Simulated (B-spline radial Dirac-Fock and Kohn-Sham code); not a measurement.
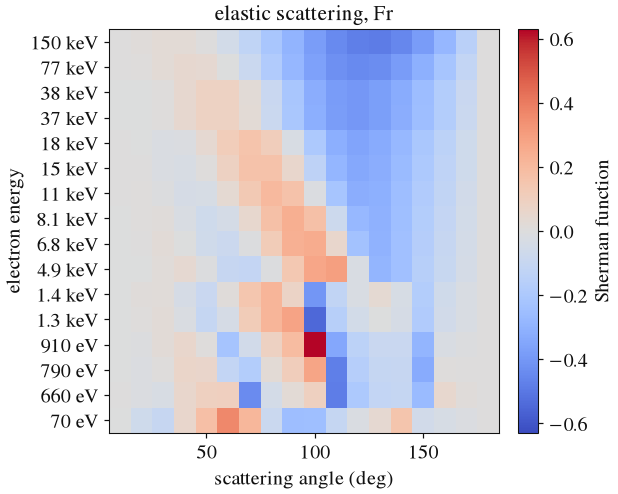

A map of the Sherman function for elastic electron scattering over angle and energy (one row an energy, not to scale). The figure is for atomic Fr. The calculation used Dirac partial waves in the static Dirac–Fock field with Furness–McCarthy exchange, no polarisation or absorption (a radial B-spline solver).

Where on the map is the spin polarisation largest?

Answer. The largest polarisation on this grid is S = 0.63 at 914 eV and 100°. At the highest energy, 150 keV, the extreme is −0.49 near 130°. The model is rough under about 200 eV.
